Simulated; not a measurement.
## Redistribution: CH2F2 + C4H9I → CHF2I + C4H10

Species: CH2F2 `FCF`, singlet; C4H9I (tert-butyl iodide) `CC(C)(C)I`, singlet; CHF2I (difluoroiodomethane) `FC(F)I`, singlet; C4H10 (isobutane) `CC(C)C`, singlet. The partners trade H for I; both sit on C, so the bond types are kept.

Shapes, held fixed at every level: PBE0-D4/def2-TZVP. Programs: an electronic-structure code. The zero-point and thermal change to 298 K, harmonic and unscaled (PBE0-D4/def2-TZVP), is -1.7 kJ/mol.

| level | kind | ΔH(298 K) (kJ/mol) | less CCSD(T)/def2-TZVPP |
| --- | --- | --- | --- |
| HF/def2-TZVPP | Hartree–Fock | +26.0 | -7.3 |
| SPW92/def2-TZVPP | LDA | +13.7 | -19.6 |
| PBE-D4/def2-TZVPP | GGA | +15.2 | -18.1 |
| BHLYP-D4/def2-TZVPP | global hybrid | +28.8 | -4.5 |
| r2SCAN0-D4/def2-TZVPP | global hybrid | +22.4 | -10.9 |
| MP2/def2-SVP | perturbation theory | +38.6 | +5.3 |
| CCSD/def2-TZVPP | coupled cluster or CI | +31.7 | -1.6 |
| CCSD(T)/def2-TZVPP | coupled cluster or CI | +33.3 | 0.0 |

The highest level, CCSD(T)/def2-TZVPP, gives ΔH(298 K) = +33.3 kJ/mol; the levels span +13.7 to +38.6. The column of differences is taken from that level and isn't an error. No measured value is set beside it here. For atoms past krypton def2 sets carry core potentials with scalar relativity. Correlated rows may include outer-core shells of I, which these sets cover unevenly.

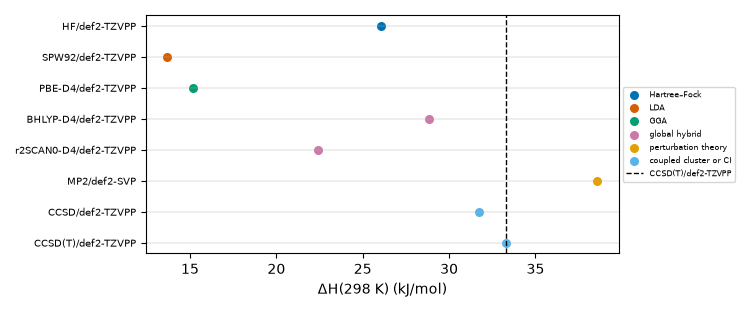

The values of the table, level by level.

Time and hardware: 28 timed runs behind this (inputs of 5 to 14 atoms) took 0.25 s to 2.2 min of wall time each (median 2.6 s), on 2 to 4 threads of AMD EPYC 7R13 or Intel Xeon 6975P-C (where recorded), plus one NVIDIA H100 GPU for 7 of the runs. Some hosts and some GPUs were shared, so the times are rough. The program was a development build.
